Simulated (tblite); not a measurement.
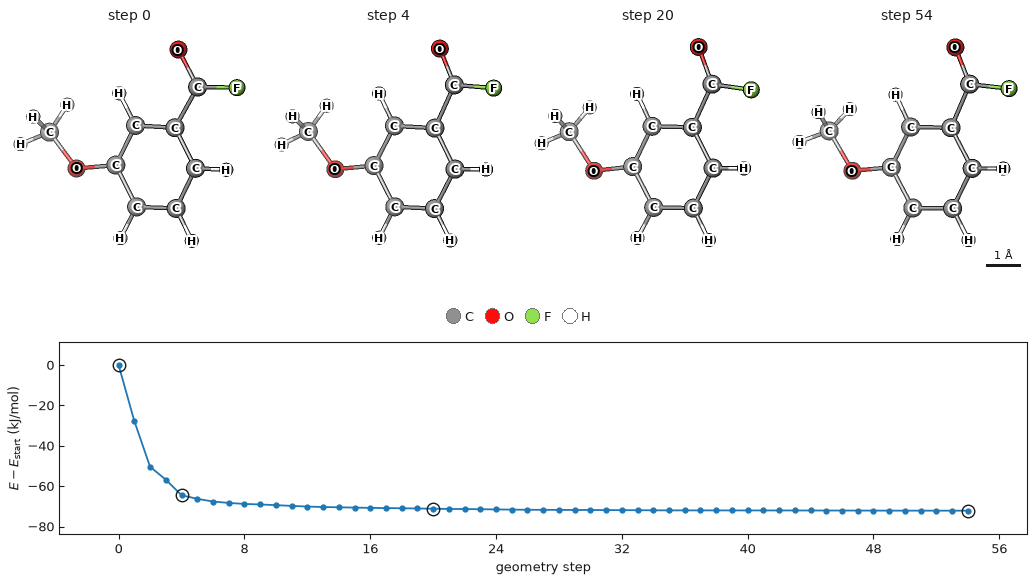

Frames of a relaxation of C₈H₇FO₂, marked on the history of the run. The picture is a ball-and-stick view, seen at a tilt.

All numbers below come from GFN2-xTB geometry optimisation, gas phase (tblite 0.8.0). 

### Describe the path.

After 54 geometry steps the energy has fallen by 72.1 kJ/mol. An H atom moves most after the best rigid fit: 0.28 Å. By element the largest moves are H 0.28 Å, C 0.18 Å, F 0.16 Å, O 0.08 Å. Among the contacts that change: C–O 1.281 → 1.186 Å, C–H 1.140 → 1.094 Å, C–C 1.372 → 1.398 Å, C–H 1.113 → 1.089 Å. Bond angles that change, for instance: C–C–O 115.8° → 129.1°, C–C–F 123.3° → 112.4°, C–O–C 125.9° → 118.6°. From step 0 to 4: a C atom moves most (0.10 Å), energy −64.5 kJ/mol. From step 4 to 20: an H atom moves most (0.14 Å), energy −6.69 kJ/mol. From step 20 to 54: an H atom moves most (0.17 Å), energy −0.97 kJ/mol.

| step | E − E(0), kJ/mol |
| --- | --- |
| 0 | 0.00 |
| 1 | -27.77 |
| 2 | -50.39 |
| 3 | -56.77 |
| 4 | -64.49 |
| 5 | -66.27 |
| 6 | -67.62 |
| 7 | -68.31 |
| 8 | -68.80 |
| 9 | -69.08 |
| 10 | -69.41 |
| 12 | -70.11 |
| 15 | -70.62 |
| 17 | -70.86 |
| 19 | -71.06 |
| 22 | -71.35 |
| 24 | -71.53 |
| 26 | -71.70 |
| 29 | -71.79 |
| 31 | -71.85 |
| 33 | -71.92 |
| 35 | -72.00 |
| 38 | -72.02 |
| 40 | -72.03 |
| 42 | -72.04 |
| 45 | -72.07 |
| 47 | -72.10 |
| 49 | -72.12 |
| 52 | -72.14 |
| 54 | -72.15 |

Timing: the GFN2-xTB geometry optimisation behind this (18 atoms in its input) needed 0.63 s on one thread of Intel Xeon Platinum 8259CL, with a peak memory of 0.18 GiB. The host was shared with other jobs, which can slow a run.
